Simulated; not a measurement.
A series of calculations on GaNH$_{4}$O

Part 1: Relaxation

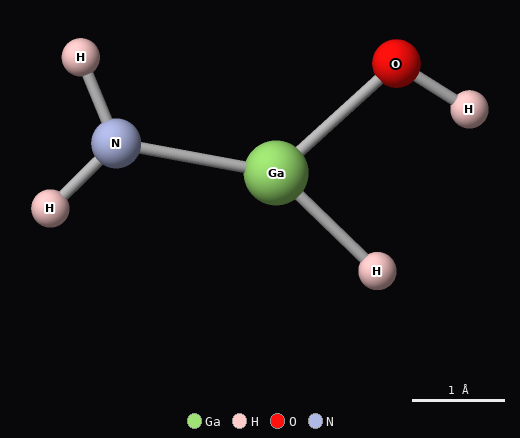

Starting structure of GaNH$_{4}$O. The picture is a ball-and-stick view, seen face on.

The run was meant to prepare an end point of a later path (reaction) calculation, from a guessed geometry; whether the relaxed structure still is that end point isn't judged here.

Method: RKS B3LYP/def2-SVP.

The input:
```yaml
crystal:
  periodic: [false, false, false]
  atoms:
    - { symbol: Ga, position_ang: [0.031211, -0.2269, 0.145663] }
    - { symbol: H, position_ang: [0.618842, -0.576545, 1.532996] }
    - { symbol: O, position_ang: [1.720808, -0.020655, -0.381274] }
    - { symbol: H, position_ang: [2.268424, -0.326002, 0.352975] }
    - { symbol: "N", position_ang: [-1.458549, 0.081932, -0.815587] }
    - { symbol: H, position_ang: [-2.385382, -0.201543, -0.510807] }
    - { symbol: H, position_ang: [-1.433154, 0.317813, -1.805465] }
basis:
  gaussian: { orbitals: def2-SVP }
hamiltonian:
  xc: b3lyp
relax:
  f_tol: 0.03
  max_steps: 50
```

Run as
```bash
dft run input.yaml --threads 2 --pin off --max-ram 3072MiB --backend cpu --events-out ev --progress --plain --runs-dir out
```

Predict the outcome.

After 6 geometry steps the energy has fallen by 67.4 kJ/mol. The largest force component goes from 1.5 to 0.024 eV/Å. The atom that moves furthest after the best rigid fit is H2 (0.66 Å). Largest moves by element: H 0.66 Å, O 0.20 Å, Ga 0.18 Å, N 0.16 Å. Among the contacts that change: Ga1–O3 1.782 → 1.797 Å, Ga1–H2 1.547 → 1.559 Å, Ga1–N5 1.800 → 1.811 Å. Among the angles between lasting bonds that change: H2–Ga1–O3 86.1° → 123.6°, H2–Ga1–N5 146.3° → 124.3°, O3–Ga1–N5 127.4° → 112.1°. The run took 11 s on 2 threads of Arm Neoverse V2, on a shared host, peak memory 0.15 GiB.

Final geometry:

```xyz
7

Ga    0.1078   -0.2743    0.3016
H     0.0243   -0.6949    1.8007
O     1.6549   -0.0046   -0.5710
H     2.4464   -0.1461   -0.0377
N    -1.3304    0.0019   -0.7631
H    -2.2948   -0.1113   -0.4765
H    -1.2461    0.2775   -1.7355
```

The end point in the same view:

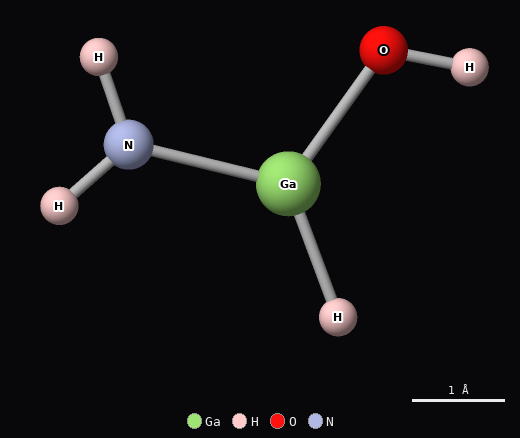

Part 2: Relaxation

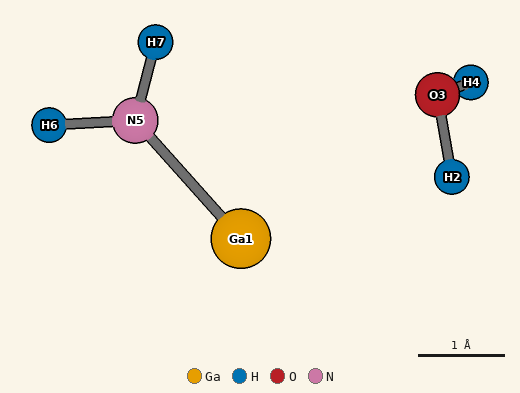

This is the input geometry for a relaxation of GaNH₄O. A ball-and-stick model, seen at a tilt.

The run was meant to prepare an end point of a later path (reaction) calculation, from a guessed geometry; whether the relaxed structure still is that end point isn't judged here.

All numbers below come from RKS B3LYP/def2-SVP.

Input file:
```yaml
crystal:
  periodic: [false, false, false]
  atoms:
    - { symbol: Ga, position_ang: [-0.969627, -0.880848, 0.671871] }
    - { symbol: H, position_ang: [1.579747, 0.063273, 1.222482] }
    - { symbol: O, position_ang: [1.778402, 0.205835, 0.268109] }
    - { symbol: H, position_ang: [2.197142, -0.629395, 0.011682] }
    - { symbol: "N", position_ang: [-1.608398, -0.082941, -0.897173] }
    - { symbol: H, position_ang: [-2.561624, -0.147053, -1.253199] }
    - { symbol: H, position_ang: [-1.053442, 0.51923, -1.505272] }
basis:
  gaussian: { orbitals: def2-SVP }
hamiltonian:
  xc: b3lyp
relax:
  f_tol: 0.03
  max_steps: 50
```

Launched with:
```bash
dft run input.yaml --threads 2 --pin off --max-ram 3072MiB --backend cpu --events-out ev --progress --plain --runs-dir out
```

### What does the optimiser find from here?

After 26 accepted moves (33 points after the start) the energy has fallen by 17.1 kJ/mol. Largest force component: 0.75 eV/Å at the start, 0.016 eV/Å at the end. The line search rejected the trial steps at points 1, 8, 10, 14, 18, 25, 29 of the run, counted from 0. The forces were under the threshold at step 11 (counted from 0), but the run went on from there. The atom that moves furthest after the best rigid fit is H4 (1.52 Å). By element the largest moves are H 1.52 Å, Ga 0.74 Å, N 0.64 Å, O 0.55 Å. Near-neighbour distances that change, for instance: Ga1–O3 2.983 → 2.452 Å, Ga1–N5 1.873 → 1.968 Å, O3–H4 0.969 → 0.993 Å, H2–O3 0.985 → 0.968 Å. Among the angles between lasting bonds that change: Ga1–N5–H6 125.8° → 118.9°, Ga1–N5–H7 124.4° → 119.0°, H2–O3–H4 102.6° → 106.4°. The run took 46 s on 2 threads of Arm Neoverse V2, with other jobs on the host, peak memory 0.15 GiB.

Step by step:

```tsv
step	E − E(0), kJ/mol	largest force component, eV/Å	note
0	0.00	0.7481	
1	3.27	2.3043	rejected
2	-2.72	0.6584	
3	-4.43	0.9960	
4	-5.83	1.2758	
5	-8.18	0.3583	
6	-8.50	0.1247	
7	-8.92	0.0735	
8	-8.82	0.0381	rejected
9	-9.03	0.0495	
10	-9.02	0.2775	rejected
11	-9.11	0.0188	
12	-9.21	0.0441	
14	-9.28	0.3761	rejected
15	-9.49	0.1249	
16	-9.66	0.1284	
17	-9.83	0.2892	
18	-9.71	0.4833	rejected
20	-10.54	0.0534	
21	-10.93	0.1877	
22	-11.03	0.5138	
23	-12.06	0.2690	
25	-12.31	0.8634	rejected
26	-14.44	0.2090	
27	-15.63	0.1896	
28	-16.47	0.2841	
29	-16.32	0.2580	rejected
31	-17.07	0.0468	
32	-17.08	0.0749	
33	-17.10	0.0165
```

Final geometry:

```xyz
7

Ga   -1.0437   -0.3119    1.1350
H     1.8845   -0.5698    0.7085
O     1.2747    0.1474    0.4834
H     0.8085   -0.1324   -0.3478
N    -0.9800   -0.1543   -0.8254
H    -1.6294   -0.7092   -1.3864
H    -0.9523    0.7783   -1.2487
```

The end point in the same view:

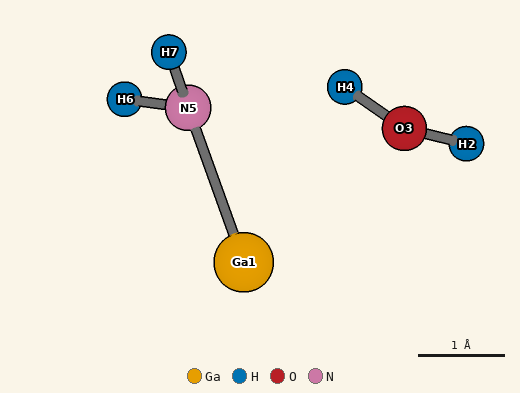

Limits of the set-up: the start holds two separate molecules, 2.8 Å apart at their closest, whose relative position is a soft coordinate and is computed without a dispersion correction.

Part 3: Path

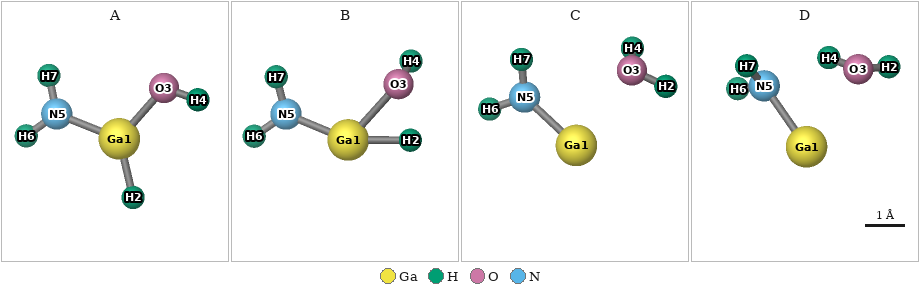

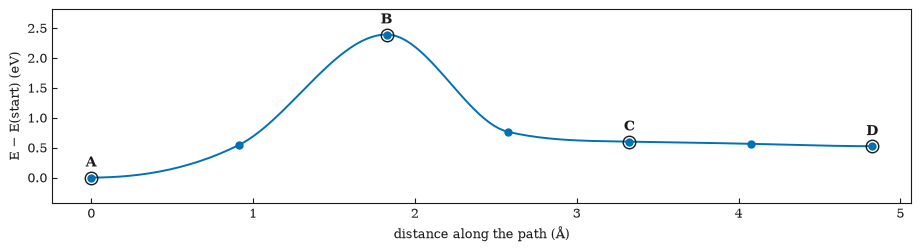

A nudged-elastic-band calculation for GaNH$_{4}$O. Images are numbered from 0 (start) to 6 (end). Frames A to D are images 0, 2, 4, 6. A ball-and-stick model, seen at a tilt.

Level of theory: RKS B3LYP/def2-SVP. Set-up: 5 movable images; climbing image; force threshold 0.03 eV/Å; iteration limit 60; starting path through a guess of the saddle point.

Question: What happens along the path, and what is the barrier?

Answer: Breaking: Ga1–H2 (1.56 → 1.62 at the top → 2.97 Å), Ga1–O3 (1.80 → 1.99 at the top → 2.45 Å). Forming: H2–O3 (2.96 → 1.50 at the top → 0.97 Å). The energy climbs by 2.39 eV to image 2 and then falls by 1.87 eV, so the end point sits at +0.52 eV. The band converged in 16 iterations. The largest component of the band force went from 12 to 0.0072 eV/Å. The climbing image converged on the top of the path. Its vibrational analysis gives one imaginary mode (1292i cm⁻¹), as a transition state must have.
